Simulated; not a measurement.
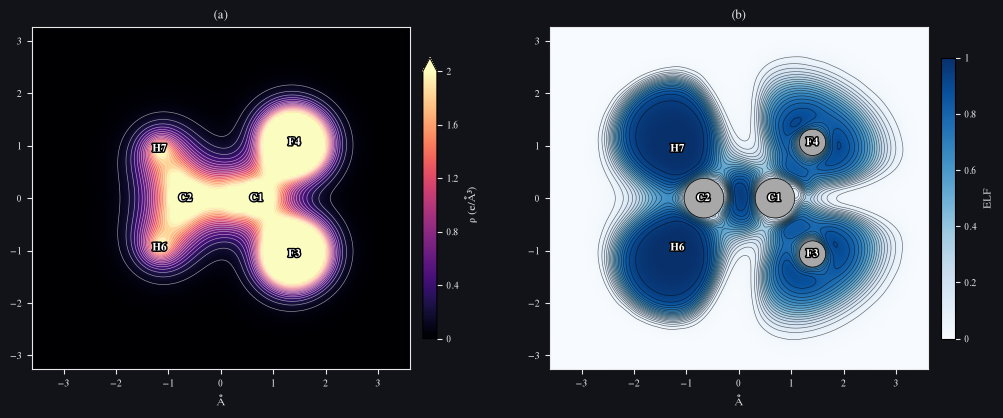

*C₂H₂F₂Ga (charge +1). (a) total electron density; (b) ELF on the plane of atoms F3, C1 and F4. Grey discs cover the atomic cores in the ELF map.*

Geometry: PBE0-D3(BJ)/def2-SVP.

Level of theory: isolated molecule in a Gaussian basis; Kohn-Sham density functional theory, functional PBE0.

The calculation's input:

```
crystal:
  periodic: [false, false, false]
  atoms:
    - symbol: C
      position_ang: [-1.647531, 1.667908, -2.279894]
    - symbol: C
      position_ang: [-1.111669, 1.783129, -1.038773]
    - symbol: F
      position_ang: [-2.846862, 2.013742, -2.575869]
    - symbol: F
      position_ang: [-1.041219, 1.128281, -3.273264]
    - symbol: Ga
      position_ang: [-1.630518, -0.299515, 0.261987]
    - symbol: H
      position_ang: [-1.627634, 2.444794, -0.335367]
    - symbol: H
      position_ang: [-0.027070, 1.659916, -0.953553]
basis:
  gaussian:
    orbitals: def2-TZVPD
total_charge: 1
hamiltonian:
  xc: {name: PBE0}
output: {forces: true, orbitals: {seedname: orbitals}}
```

Command:

```sh
dft run input.yaml --threads 1 --pin off --max-ram 2610MiB --events-out events.jsonl --progress --plain --runs-dir runs
```

**Read the bonding off the picture.**

Atoms in the plane: C, F and H.
C–F (1.28 Å): the density is about 2.8 e/Å³ at the midpoint; the ELF peaks at about 0.85 between the atoms (a polar covalent bond).
C–C (1.36 Å): ρ at the midpoint is about 2.3 e/Å³; the ELF peaks at about 0.95 between the atoms: localised, covalent bonding.
C–H (1.09 Å): ρ at the midpoint is about 2 e/Å³; the ELF climbs to about 1 towards the hydrogen, as it does in any bond to H; a covalent bond by its length.
The ELF also peaks beside F3 and F4, away from the bonds: lone-pair regions.

The run behind this (7 atoms in its input) took 11 s of wall time on one thread of Intel Xeon Platinum 8488C (Sapphire Rapids). The host was shared with other jobs. The program was a development build.
